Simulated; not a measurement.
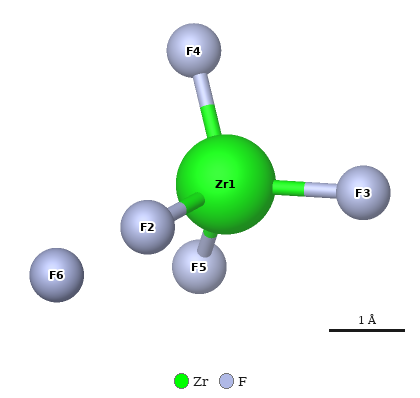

**Figure 1.** The starting structure (ball-and-stick view, seen at a tilt; atoms are numbered from 1 in the order of the input). Sticks mark near contacts. Bond lengths as drawn: F–Zr 1.90 to 1.92 Å.

Molecular dynamics of ZrF₅ (part 1 of 3)

ZrF₅, multiplicity 2, computed with UKS PBE/def2-SVP.

It belongs to a series of runs on one base structure; here: dynamics from the highest image of the converged band. Figures and captions count atoms from 1; the log counts them from 0 in places.

### Input
```yaml
crystal:
  periodic: [false, false, false]
  atoms:
    - { symbol: Zr, position_ang: [0.003831, 0.0, -0.026713] }
    - { symbol: F, position_ang: [0.011886, -6.0e-06, 1.894101] }
    - { symbol: F, position_ang: [1.793711, 2.0e-06, -0.677837] }
    - { symbol: F, position_ang: [-0.894753, 1.552716, -0.666287] }
    - { symbol: F, position_ang: [-0.894752, -1.552715, -0.666294] }
    - { symbol: F, position_ang: [-0.018023, 3.0e-06, 4.06513] }
magnetization:
  spin_polarized: true
  initial_magnetization: 1
basis:
  gaussian: { orbitals: def2-SVP }
hamiltonian:
  xc: pbe
md:
  timestep: 0.5
  n_steps: 200
  ensemble: nve
  temperature: 100.0
  initial_velocities: maxwell_boltzmann
  seed: 6751
```

Machine: 4 threads of Arm Neoverse V1, 24 GiB of memory available, shared host.

Run as:
```bash
dft run input.yaml --threads 4 --pin off --max-ram 5120MiB --backend cpu --events-out ev --progress --plain --runs-dir out
```

### Log
```
Engine: dft, aarch64-unknown-linux-gnu
Functional definition: PBE
  parameter kappa = 0.804
  parameter beta = 0.06672455060314922
  exchange = pbe_x(kappa = kappa, mu = beta*pi^2/3)
  correlation = pbe_c(beta = beta)
1018 factors; their error is unknown
mean field evaluation 1: about -14840.8152 eV, gradient 4.8e1 eV
mean field evaluation 2: about -14755.4991 eV, gradient 1.7e2 eV
mean field evaluation 4: about -14847.7643 eV, gradient 6.4e0 eV
mean field evaluation 8: about -14847.8990 eV, gradient 1.7e-1 eV
mean field evaluation 16: about -14847.8500 eV, gradient 1.1e-4 eV
mean field evaluation 32: about -14847.7399 eV, gradient 5.7e-1 eV
mean field -14847.85000962 eV, -545.6484236192 hartree, gradient 1.4e-5 eV, S^2 0.750895; 4 other end points of the search recorded, 0 dependent functions left out
the calculation of the forces begins
reference -14847.85008630 eV, -545.6484264373 hartree; 29, 28 occupied and 72, 73 virtual orbitals, 1018 factors
md step     0: t =     0.00 fs  T =   100.0 K  F+E_penalty+E_count = -14847.85000962 eV  E_kin = 0.051704 eV  conserved = -14847.79830562 eV  (112 SCF iters)
these checks for a lower state are left out or cut short: starts, cluster_reference, orbital_swaps, neighbouring_geometries, increment
1018 factors; their error is unknown
mean field -14847.84996555 eV, -545.6484219998 hartree, gradient 1.2e-5 eV, S^2 0.750894; 0 other end points of the search recorded, 0 dependent functions left out
the calculation of the forces begins
reference -14847.85004222 eV, -545.6484248175 hartree; 29, 28 occupied and 72, 73 virtual orbitals, 1018 factors
md step     1: t =     0.50 fs  T =    99.9 K  F+E_penalty+E_count = -14847.84996555 eV  E_kin = 0.051660 eV  conserved = -14847.79830558 eV  (37 SCF iters)
[... from here on the SCF iterations and repeated set-up lines of each step are left out, up to the last step ...]
md step     2: t =     1.00 fs  T =    99.6 K  F+E_penalty+E_count = -14847.84982483 eV  E_kin = 0.051519 eV  conserved = -14847.79830545 eV  (37 SCF iters)
md step     3: t =     1.50 fs  T =    99.2 K  F+E_penalty+E_count = -14847.84958949 eV  E_kin = 0.051284 eV  conserved = -14847.79830524 eV  (37 SCF iters)
md step     4: t =     2.00 fs  T =    98.6 K  F+E_penalty+E_count = -14847.84926301 eV  E_kin = 0.050958 eV  conserved = -14847.79830494 eV  (37 SCF iters)
md step     5: t =     2.50 fs  T =    97.8 K  F+E_penalty+E_count = -14847.84885026 eV  E_kin = 0.050546 eV  conserved = -14847.79830460 eV  (36 SCF iters)
md step     6: t =     3.00 fs  T =    96.8 K  F+E_penalty+E_count = -14847.84835729 eV  E_kin = 0.050053 eV  conserved = -14847.79830414 eV  (36 SCF iters)
md step     7: t =     3.50 fs  T =    95.7 K  F+E_penalty+E_count = -14847.84779149 eV  E_kin = 0.049488 eV  conserved = -14847.79830361 eV  (36 SCF iters)
md step     8: t =     4.00 fs  T =    94.5 K  F+E_penalty+E_count = -14847.84716127 eV  E_kin = 0.048858 eV  conserved = -14847.79830301 eV  (36 SCF iters)
md step     9: t =     4.50 fs  T =    93.2 K  F+E_penalty+E_count = -14847.84647608 eV  E_kin = 0.048174 eV  conserved = -14847.79830242 eV  (36 SCF iters)
md step    10: t =     5.00 fs  T =    91.8 K  F+E_penalty+E_count = -14847.84574600 eV  E_kin = 0.047444 eV  conserved = -14847.79830174 eV  (36 SCF iters)
md step    11: t =     5.50 fs  T =    90.3 K  F+E_penalty+E_count = -14847.84498186 eV  E_kin = 0.046681 eV  conserved = -14847.79830104 eV  (36 SCF iters)
md step    12: t =     6.00 fs  T =    88.8 K  F+E_penalty+E_count = -14847.84419491 eV  E_kin = 0.045895 eV  conserved = -14847.79830031 eV  (36 SCF iters)
md step    13: t =     6.50 fs  T =    87.2 K  F+E_penalty+E_count = -14847.84339661 eV  E_kin = 0.045097 eV  conserved = -14847.79829955 eV  (36 SCF iters)
md step    14: t =     7.00 fs  T =    85.7 K  F+E_penalty+E_count = -14847.84259857 eV  E_kin = 0.044300 eV  conserved = -14847.79829884 eV  (36 SCF iters)
md step    15: t =     7.50 fs  T =    84.2 K  F+E_penalty+E_count = -14847.84181215 eV  E_kin = 0.043514 eV  conserved = -14847.79829814 eV  (36 SCF iters)
md step    16: t =     8.00 fs  T =    82.7 K  F+E_penalty+E_count = -14847.84104840 eV  E_kin = 0.042751 eV  conserved = -14847.79829749 eV  (36 SCF iters)
md step    17: t =     8.50 fs  T =    81.3 K  F+E_penalty+E_count = -14847.84031784 eV  E_kin = 0.042021 eV  conserved = -14847.79829687 eV  (35 SCF iters)
md step    18: t =     9.00 fs  T =    79.9 K  F+E_penalty+E_count = -14847.83963024 eV  E_kin = 0.041334 eV  conserved = -14847.79829632 eV  (36 SCF iters)
md step    19: t =     9.50 fs  T =    78.7 K  F+E_penalty+E_count = -14847.83899450 eV  E_kin = 0.040699 eV  conserved = -14847.79829582 eV  (36 SCF iters)
md step    20: t =    10.00 fs  T =    77.6 K  F+E_penalty+E_count = -14847.83841845 eV  E_kin = 0.040123 eV  conserved = -14847.79829541 eV  (36 SCF iters)
md step    21: t =    10.50 fs  T =    76.6 K  F+E_penalty+E_count = -14847.83790874 eV  E_kin = 0.039614 eV  conserved = -14847.79829507 eV  (36 SCF iters)
md step    22: t =    11.00 fs  T =    75.8 K  F+E_penalty+E_count = -14847.83747072 eV  E_kin = 0.039176 eV  conserved = -14847.79829482 eV  (36 SCF iters)
md step    23: t =    11.50 fs  T =    75.1 K  F+E_penalty+E_count = -14847.83710834 eV  E_kin = 0.038814 eV  conserved = -14847.79829466 eV  (36 SCF iters)
md step    24: t =    12.00 fs  T =    74.5 K  F+E_penalty+E_count = -14847.83682407 eV  E_kin = 0.038529 eV  conserved = -14847.79829460 eV  (39 SCF iters)
md step    25: t =    12.50 fs  T =    74.1 K  F+E_penalty+E_count = -14847.83661890 eV  E_kin = 0.038324 eV  conserved = -14847.79829463 eV  (39 SCF iters)
md step    26: t =    13.00 fs  T =    73.9 K  F+E_penalty+E_count = -14847.83649235 eV  E_kin = 0.038198 eV  conserved = -14847.79829480 eV  (39 SCF iters)
md step    27: t =    13.50 fs  T =    73.8 K  F+E_penalty+E_count = -14847.83644237 eV  E_kin = 0.038147 eV  conserved = -14847.79829507 eV  (39 SCF iters)
md step    28: t =    14.00 fs  T =    73.8 K  F+E_penalty+E_count = -14847.83646542 eV  E_kin = 0.038170 eV  conserved = -14847.79829537 eV  (38 SCF iters)
md step    29: t =    14.50 fs  T =    74.0 K  F+E_penalty+E_count = -14847.83655671 eV  E_kin = 0.038261 eV  conserved = -14847.79829575 eV  (36 SCF iters)
md step    30: t =    15.00 fs  T =    74.3 K  F+E_penalty+E_count = -14847.83671011 eV  E_kin = 0.038414 eV  conserved = -14847.79829620 eV  (36 SCF iters)
md step    31: t =    15.50 fs  T =    74.7 K  F+E_penalty+E_count = -14847.83691833 eV  E_kin = 0.038622 eV  conserved = -14847.79829672 eV  (36 SCF iters)
md step    32: t =    16.00 fs  T =    75.2 K  F+E_penalty+E_count = -14847.83717305 eV  E_kin = 0.038876 eV  conserved = -14847.79829729 eV  (36 SCF iters)
md step    33: t =    16.50 fs  T =    75.8 K  F+E_penalty+E_count = -14847.83746508 eV  E_kin = 0.039167 eV  conserved = -14847.79829791 eV  (37 SCF iters)
md step    34: t =    17.00 fs  T =    76.4 K  F+E_penalty+E_count = -14847.83778455 eV  E_kin = 0.039486 eV  conserved = -14847.79829856 eV  (37 SCF iters)
md step    35: t =    17.50 fs  T =    77.0 K  F+E_penalty+E_count = -14847.83812104 eV  E_kin = 0.039822 eV  conserved = -14847.79829923 eV  (37 SCF iters)
md step    36: t =    18.00 fs  T =    77.7 K  F+E_penalty+E_count = -14847.83846383 eV  E_kin = 0.040164 eV  conserved = -14847.79829991 eV  (37 SCF iters)
md step    37: t =    18.50 fs  T =    78.3 K  F+E_penalty+E_count = -14847.83880205 eV  E_kin = 0.040501 eV  conserved = -14847.79830058 eV  (40 SCF iters)
md step    38: t =    19.00 fs  T =    79.0 K  F+E_penalty+E_count = -14847.83912490 eV  E_kin = 0.040824 eV  conserved = -14847.79830124 eV  (40 SCF iters)
md step    39: t =    19.50 fs  T =    79.5 K  F+E_penalty+E_count = -14847.83942181 eV  E_kin = 0.041120 eV  conserved = -14847.79830187 eV  (40 SCF iters)
md step    40: t =    20.00 fs  T =    80.0 K  F+E_penalty+E_count = -14847.83968258 eV  E_kin = 0.041380 eV  conserved = -14847.79830239 eV  (40 SCF iters)
md step    41: t =    20.50 fs  T =    80.4 K  F+E_penalty+E_count = -14847.83989780 eV  E_kin = 0.041595 eV  conserved = -14847.79830294 eV  (40 SCF iters)
md step    42: t =    21.00 fs  T =    80.8 K  F+E_penalty+E_count = -14847.84005862 eV  E_kin = 0.041755 eV  conserved = -14847.79830343 eV  (40 SCF iters)
md step    43: t =    21.50 fs  T =    80.9 K  F+E_penalty+E_count = -14847.84015718 eV  E_kin = 0.041853 eV  conserved = -14847.79830385 eV  (40 SCF iters)
md step    44: t =    22.00 fs  T =    81.0 K  F+E_penalty+E_count = -14847.84018661 eV  E_kin = 0.041882 eV  conserved = -14847.79830421 eV  (40 SCF iters)
md step    45: t =    22.50 fs  T =    80.9 K  F+E_penalty+E_count = -14847.84014122 eV  E_kin = 0.041837 eV  conserved = -14847.79830448 eV  (40 SCF iters)
md step    46: t =    23.00 fs  T =    80.7 K  F+E_penalty+E_count = -14847.84001652 eV  E_kin = 0.041712 eV  conserved = -14847.79830468 eV  (40 SCF iters)
md step    47: t =    23.50 fs  T =    80.3 K  F+E_penalty+E_count = -14847.83980931 eV  E_kin = 0.041505 eV  conserved = -14847.79830479 eV  (40 SCF iters)
md step    48: t =    24.00 fs  T =    79.7 K  F+E_penalty+E_count = -14847.83951774 eV  E_kin = 0.041213 eV  conserved = -14847.79830481 eV  (40 SCF iters)
md step    49: t =    24.50 fs  T =    79.0 K  F+E_penalty+E_count = -14847.83914131 eV  E_kin = 0.040837 eV  conserved = -14847.79830475 eV  (40 SCF iters)
md step    50: t =    25.00 fs  T =    78.1 K  F+E_penalty+E_count = -14847.83868090 eV  E_kin = 0.040376 eV  conserved = -14847.79830465 eV  (40 SCF iters)
md step    51: t =    25.50 fs  T =    77.0 K  F+E_penalty+E_count = -14847.83813862 eV  E_kin = 0.039834 eV  conserved = -14847.79830443 eV  (40 SCF iters)
md step    52: t =    26.00 fs  T =    75.8 K  F+E_penalty+E_count = -14847.83751799 eV  E_kin = 0.039214 eV  conserved = -14847.79830413 eV  (40 SCF iters)
md step    53: t =    26.50 fs  T =    74.5 K  F+E_penalty+E_count = -14847.83682371 eV  E_kin = 0.038520 eV  conserved = -14847.79830376 eV  (40 SCF iters)
md step    54: t =    27.00 fs  T =    73.0 K  F+E_penalty+E_count = -14847.83606162 eV  E_kin = 0.037758 eV  conserved = -14847.79830333 eV  (40 SCF iters)
md step    55: t =    27.50 fs  T =    71.4 K  F+E_penalty+E_count = -14847.83523862 eV  E_kin = 0.036936 eV  conserved = -14847.79830283 eV  (41 SCF iters)
md step    56: t =    28.00 fs  T =    69.7 K  F+E_penalty+E_count = -14847.83436252 eV  E_kin = 0.036060 eV  conserved = -14847.79830229 eV  (42 SCF iters)
md step    57: t =    28.50 fs  T =    68.0 K  F+E_penalty+E_count = -14847.83344198 eV  E_kin = 0.035140 eV  conserved = -14847.79830172 eV  (136 SCF iters)
md step    58: t =    29.00 fs  T =    66.1 K  F+E_penalty+E_count = -14847.83248629 eV  E_kin = 0.034185 eV  conserved = -14847.79830115 eV  (42 SCF iters)
md step    59: t =    29.50 fs  T =    64.2 K  F+E_penalty+E_count = -14847.83150522 eV  E_kin = 0.033205 eV  conserved = -14847.79830051 eV  (42 SCF iters)
md step    60: t =    30.00 fs  T =    62.3 K  F+E_penalty+E_count = -14847.83050899 eV  E_kin = 0.032209 eV  conserved = -14847.79829986 eV  (40 SCF iters)
md step    61: t =    30.50 fs  T =    60.4 K  F+E_penalty+E_count = -14847.82950798 eV  E_kin = 0.031209 eV  conserved = -14847.79829920 eV  (41 SCF iters)
md step    62: t =    31.00 fs  T =    58.4 K  F+E_penalty+E_count = -14847.82851266 eV  E_kin = 0.030214 eV  conserved = -14847.79829856 eV  (41 SCF iters)
md step    63: t =    31.50 fs  T =    56.5 K  F+E_penalty+E_count = -14847.82753335 eV  E_kin = 0.029235 eV  conserved = -14847.79829793 eV  (41 SCF iters)
md step    64: t =    32.00 fs  T =    54.7 K  F+E_penalty+E_count = -14847.82658013 eV  E_kin = 0.028283 eV  conserved = -14847.79829732 eV  (40 SCF iters)
md step    65: t =    32.50 fs  T =    52.9 K  F+E_penalty+E_count = -14847.82566265 eV  E_kin = 0.027366 eV  conserved = -14847.79829676 eV  (41 SCF iters)
md step    66: t =    33.00 fs  T =    51.2 K  F+E_penalty+E_count = -14847.82479001 eV  E_kin = 0.026494 eV  conserved = -14847.79829623 eV  (42 SCF iters)
md step    67: t =    33.50 fs  T =    49.7 K  F+E_penalty+E_count = -14847.82397060 eV  E_kin = 0.025675 eV  conserved = -14847.79829576 eV  (38 SCF iters)
md step    68: t =    34.00 fs  T =    48.2 K  F+E_penalty+E_count = -14847.82321200 eV  E_kin = 0.024917 eV  conserved = -14847.79829534 eV  (39 SCF iters)
md step    69: t =    34.50 fs  T =    46.9 K  F+E_penalty+E_count = -14847.82252084 eV  E_kin = 0.024226 eV  conserved = -14847.79829499 eV  (38 SCF iters)
md step    70: t =    35.00 fs  T =    45.7 K  F+E_penalty+E_count = -14847.82190275 eV  E_kin = 0.023608 eV  conserved = -14847.79829471 eV  (38 SCF iters)
md step    71: t =    35.50 fs  T =    44.6 K  F+E_penalty+E_count = -14847.82136220 eV  E_kin = 0.023068 eV  conserved = -14847.79829450 eV  (38 SCF iters)
md step    72: t =    36.00 fs  T =    43.7 K  F+E_penalty+E_count = -14847.82090252 eV  E_kin = 0.022608 eV  conserved = -14847.79829437 eV  (38 SCF iters)
md step    73: t =    36.50 fs  T =    43.0 K  F+E_penalty+E_count = -14847.82052579 eV  E_kin = 0.022231 eV  conserved = -14847.79829432 eV  (37 SCF iters)
md step    74: t =    37.00 fs  T =    42.4 K  F+E_penalty+E_count = -14847.82023285 eV  E_kin = 0.021939 eV  conserved = -14847.79829435 eV  (37 SCF iters)
md step    75: t =    37.50 fs  T =    42.0 K  F+E_penalty+E_count = -14847.82002326 eV  E_kin = 0.021729 eV  conserved = -14847.79829445 eV  (37 SCF iters)
md step    76: t =    38.00 fs  T =    41.8 K  F+E_penalty+E_count = -14847.81989534 eV  E_kin = 0.021601 eV  conserved = -14847.79829463 eV  (37 SCF iters)
md step    77: t =    38.50 fs  T =    41.7 K  F+E_penalty+E_count = -14847.81984616 eV  E_kin = 0.021551 eV  conserved = -14847.79829489 eV  (37 SCF iters)
md step    78: t =    39.00 fs  T =    41.7 K  F+E_penalty+E_count = -14847.81987162 eV  E_kin = 0.021576 eV  conserved = -14847.79829522 eV  (38 SCF iters)
md step    79: t =    39.50 fs  T =    41.9 K  F+E_penalty+E_count = -14847.81996649 eV  E_kin = 0.021671 eV  conserved = -14847.79829561 eV  (40 SCF iters)
md step    80: t =    40.00 fs  T =    42.2 K  F+E_penalty+E_count = -14847.82012451 eV  E_kin = 0.021828 eV  conserved = -14847.79829606 eV  (40 SCF iters)
md step    81: t =    40.50 fs  T =    42.6 K  F+E_penalty+E_count = -14847.82033848 eV  E_kin = 0.022042 eV  conserved = -14847.79829656 eV  (40 SCF iters)
md step    82: t =    41.00 fs  T =    43.1 K  F+E_penalty+E_count = -14847.82060037 eV  E_kin = 0.022303 eV  conserved = -14847.79829711 eV  (41 SCF iters)
md step    83: t =    41.50 fs  T =    43.7 K  F+E_penalty+E_count = -14847.82090145 eV  E_kin = 0.022604 eV  conserved = -14847.79829769 eV  (41 SCF iters)
md step    84: t =    42.00 fs  T =    44.4 K  F+E_penalty+E_count = -14847.82123242 eV  E_kin = 0.022934 eV  conserved = -14847.79829830 eV  (40 SCF iters)
md step    85: t =    42.50 fs  T =    45.0 K  F+E_penalty+E_count = -14847.82158356 eV  E_kin = 0.023285 eV  conserved = -14847.79829893 eV  (40 SCF iters)
md step    86: t =    43.00 fs  T =    45.7 K  F+E_penalty+E_count = -14847.82194489 eV  E_kin = 0.023645 eV  conserved = -14847.79829956 eV  (40 SCF iters)
md step    87: t =    43.50 fs  T =    46.4 K  F+E_penalty+E_count = -14847.82230629 eV  E_kin = 0.024006 eV  conserved = -14847.79830015 eV  (40 SCF iters)
md step    88: t =    44.00 fs  T =    47.1 K  F+E_penalty+E_count = -14847.82265780 eV  E_kin = 0.024357 eV  conserved = -14847.79830077 eV  (40 SCF iters)
md step    89: t =    44.50 fs  T =    47.7 K  F+E_penalty+E_count = -14847.82298957 eV  E_kin = 0.024688 eV  conserved = -14847.79830137 eV  (39 SCF iters)
md step    90: t =    45.00 fs  T =    48.3 K  F+E_penalty+E_count = -14847.82329217 eV  E_kin = 0.024990 eV  conserved = -14847.79830193 eV  (39 SCF iters)
```

Cost: the PBE/def2-SVP dynamics run behind this (6 atoms in its input) needed 7.5 min on 4 threads of Arm Neoverse V1. The machine was shared, so the time is rough. The program was a development build.
